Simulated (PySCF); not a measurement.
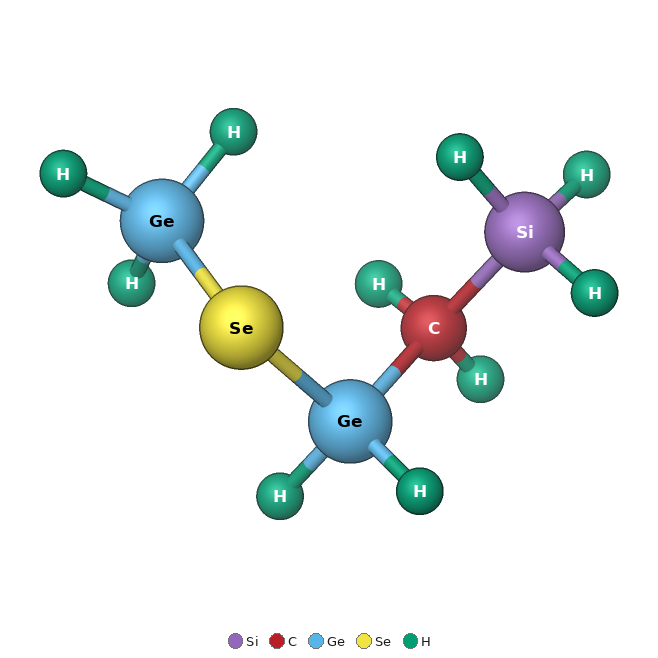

The computed structure is the end point of a GFN2-xTB optimisation. No frequency run is at hand to confirm it as a minimum. Properties computed with B3LYP/def2-SVPD, gas phase (PySCF 2.14.0). Excitations: vertical, linear response.

Question: What is the mean static polarisability?

Answer: 130.5 bohr³.

Question: What is the HOMO–LUMO gap?

Answer: 5.86 eV.

Question: Estimate the brightest of the 8 lowest singlets.

Answer: 6.66 eV.

Question: Estimate the lowest vertical singlet excitation.

Answer: 4.88 eV.

The geometry is semi-empirical. Around Ge, Se, Si such bond lengths and angles can be off by a tenth of an ångström or more and by several degrees, and values that hang on the shape move with them.

The TDDFT B3LYP/def2-SVPD run behind this (15 atoms in its input) took 1.7 min of wall time on one thread (processor not recorded).
